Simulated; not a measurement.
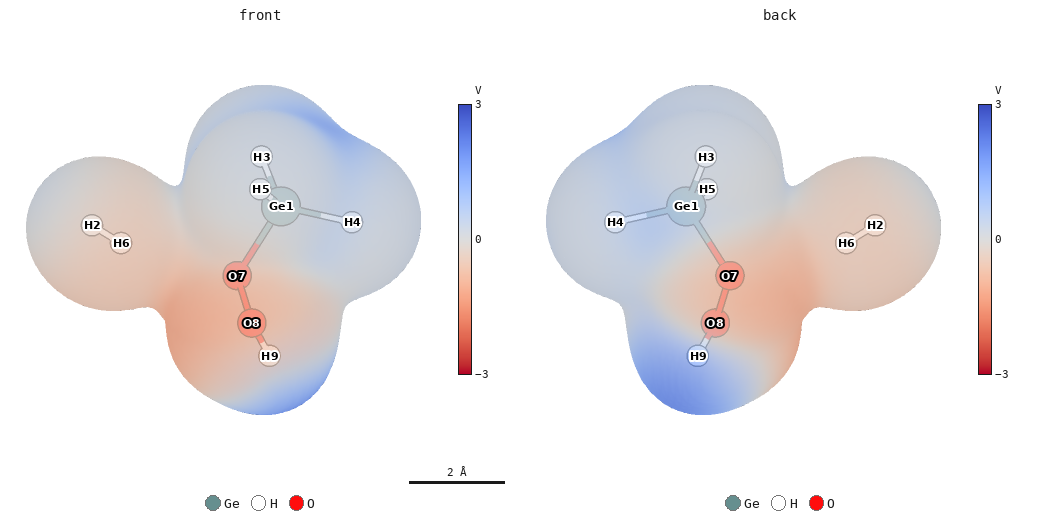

GeH4O2···H2. The electrostatic potential painted on the density surface at 0.001 e/bohr³, seen from the front and from behind; the colour scale runs from red (negative) to blue (positive).

The product side of a reaction path; geometry: PBE0-D4/def2-TZVP.

The calculation used RKS PBE0-D4/def2-TZVPP.

```yaml
atoms:
  - { symbol: Ge, position_ang: [-0.7782, 0.6108, 0.7433] }
  - { symbol: H, position_ang: [3.0281, -0.5328, 0.1470] }
  - { symbol: H, position_ang: [-0.4387, 0.1263, 2.1583] }
  - { symbol: H, position_ang: [-2.2850, 0.8269, 0.5387] }
  - { symbol: H, position_ang: [0.0292, 1.8462, 0.3296] }
  - { symbol: H, position_ang: [2.3286, -0.7081, -0.0509] }
  - { symbol: O, position_ang: [-0.2648, -0.7861, -0.2876] }
  - { symbol: O, position_ang: [-0.5078, -0.3475, -1.6366] }
  - { symbol: H, position_ang: [-1.1113, -1.0356, -1.9419] }
```

Q: Which sites attract a positive test charge, and which a negative one?

A: A positive charge is drawn to the negative regions and a negative charge to the positive ones. The most negative region (about −1.2 V) lies over O8, the most positive (about +2.0 V) over H9. O8 is a likely acceptor of a hydrogen bond.

The PBE0-D4/def2-TZVPP run behind this (9 atoms in its input) took 1.7 s on 4 threads of Arm Neoverse V1. Command: `dft run in.yaml --threads 4 --pin off --events-out ev --progress --plain --max-ram 9574MiB`. The host was shared with other jobs. The program was a development build.
